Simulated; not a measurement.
```sh
dft run in.yaml --threads 2 --pin off --events-out ev --progress --plain --max-ram 4352MiB
```

```yaml
crystal:
  periodic: [false, false, false]
  atoms:
    - {symbol: C, position_ang: [-0.842998, 0.667434, -0.490579]}
    - {symbol: Si, position_ang: [1.801249, -1.851229, 0.468387]}
    - {symbol: Cl, position_ang: [0.443464, -0.222515, 0.504115]}
    - {symbol: H, position_ang: [-1.509956, -0.172051, -0.735200]}
    - {symbol: H, position_ang: [-0.264990, 0.883848, -1.400777]}
    - {symbol: H, position_ang: [0.313999, 0.601576, 1.564056]}
basis:
  gaussian: {orbitals: def2-TZVPP}
hamiltonian: {xc: pbe, dispersion: d4}
```

Describe the molecule in this file.

Formula CH₃ClSi. This geometry has Cs symmetry. Coordination, clear cases only: 1 C trigonal pyramidal.

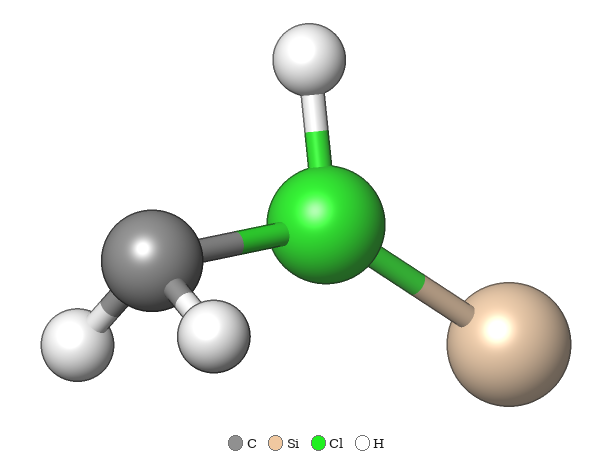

Timing: the PBE-D4/def2-TZVPP run behind this (6 atoms in its input) took 2.4 s of wall time on 2 threads of Arm Neoverse V1. The host was shared, so the time is rough. The program was a development build.
